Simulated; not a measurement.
## Ligand exchange: C4H9F + GaH(CH3)(SH) → C4H10S + GaH(CH3)F

Species: C4H9F (1-fluorobutane) `CCCCF`, singlet; GaH(CH3)(SH), singlet; C4H10S (1-butanethiol) `CCCCS`, singlet; GaH(CH3)F, singlet. The partners trade F for SH: C–F and Ga–SH bonds give way to C–SH and Ga–F.

Shapes, held fixed at every level: PBE0-D4/def2-TZVP. Flexible molecules stand in one conformer, not always the lowest. Programs: an electronic-structure code. Electronic energies: no zero-point or thermal term.

```json
{"level": "HF/def2-SVP", "kind": "Hartree–Fock", "ΔE (kJ/mol)": "-10.5", "less CCSD(T)/def2-TZVPP": "+17.1"}
{"level": "PBE-D4/def2-TZVPP", "kind": "GGA", "ΔE (kJ/mol)": "-23.0", "less CCSD(T)/def2-TZVPP": "+4.6"}
{"level": "B2PLYP/def2-TZVPP", "kind": "double hybrid", "ΔE (kJ/mol)": "-28.3", "less CCSD(T)/def2-TZVPP": "-0.7"}
{"level": "MP2/def2-SVP", "kind": "perturbation theory", "ΔE (kJ/mol)": "-34.2", "less CCSD(T)/def2-TZVPP": "-6.6"}
{"level": "CCSD/def2-SVP", "kind": "coupled cluster or CI", "ΔE (kJ/mol)": "-25.1", "less CCSD(T)/def2-TZVPP": "+2.5"}
{"level": "CCSD/def2-TZVPP", "kind": "coupled cluster or CI", "ΔE (kJ/mol)": "-26.7", "less CCSD(T)/def2-TZVPP": "+0.9"}
{"level": "CCSD(T)/def2-TZVPP", "kind": "coupled cluster or CI", "ΔE (kJ/mol)": "-27.6", "less CCSD(T)/def2-TZVPP": "0.0"}
```

The highest level, CCSD(T)/def2-TZVPP, gives ΔE = -27.6 kJ/mol; the levels span -34.2 to -10.5. The column of differences is taken from that level and isn't an error. No measured value is set beside it here. Relativity is left out for Ga. Outer-core shells of Ga are correlated in most correlated rows, in sets that cover them unevenly.

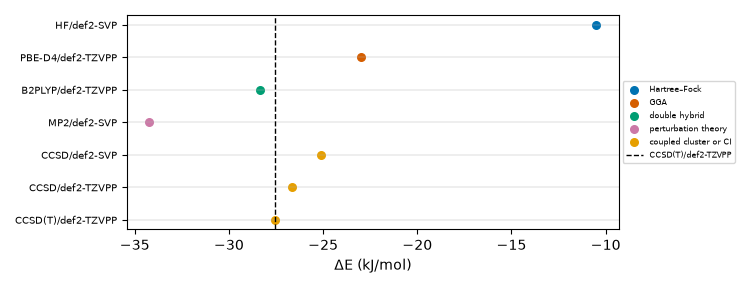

The values of the table, level by level.

Run times: 19 timed runs behind this (inputs of 7 to 15 atoms) took 1.2 s to 18 min of wall time each (median 9 s), on 2 to 4 threads of Arm Neoverse V1 (where recorded). Of these: PBE-D4/def2-TZVPP single point (4 runs, 7 to 15 atoms), 1.2 to 3.8 s each; PBE0-D4/def2-TZVP vibrational analysis (3 runs, 8 to 15 atoms), 2 to 4.7 min each. The times give a sense of scale, and aren't a controlled comparison. Some hosts were shared with other jobs. The program was a development build.
